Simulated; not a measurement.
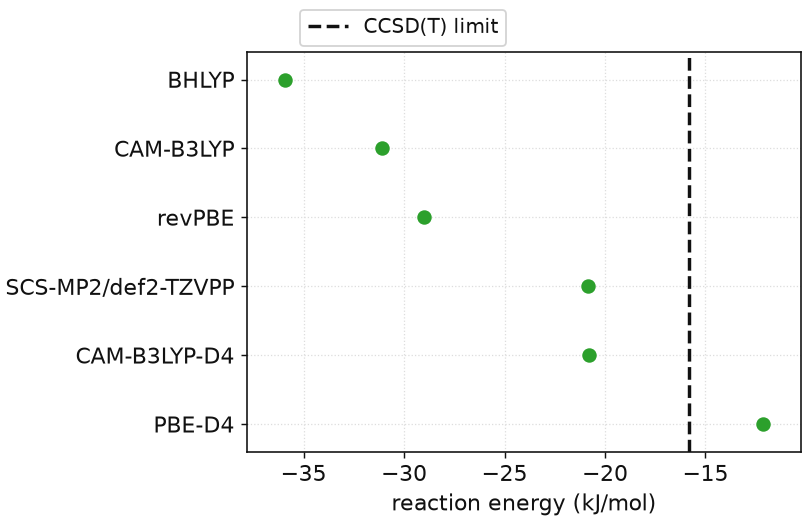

Electronic reaction energy of C₂H₈ClNOSi (CC[Si](N)(O)Cl) + H₂ ([H][H]) → SiNH₄OCl (N[SiH](O)Cl) + C₂H₆ (CC) (SMILES in brackets) at several levels (functionals in def2-TZVPP unless a basis is named), isolated molecules at PBE0-D4 triple-zeta geometries, minima by their frequencies, no zero-point or thermal terms. The line is frozen-core CCSD(T) at the basis limit (MP2 extrapolated from triple and quadruple zeta, plus CCSD(T) less MP2 in a smaller set). No dispersion term is added to BHLYP, CAM-B3LYP and revPBE. The distance of SCS-MP2/def2-TZVPP to the limit includes basis error.

What range do the values span, the line included?

Answer. From −35.9 kJ/mol (BHLYP) to −12.1 kJ/mol (PBE-D4).

Which level comes closest to the line (CCSD(T) limit), and which misses most?

Answer. Closest PBE-D4 (−12.1 kJ/mol), against −15.8 kJ/mol; farthest BHLYP (−35.9 kJ/mol).

Known limits of this run: one conformer of each flexible molecule.
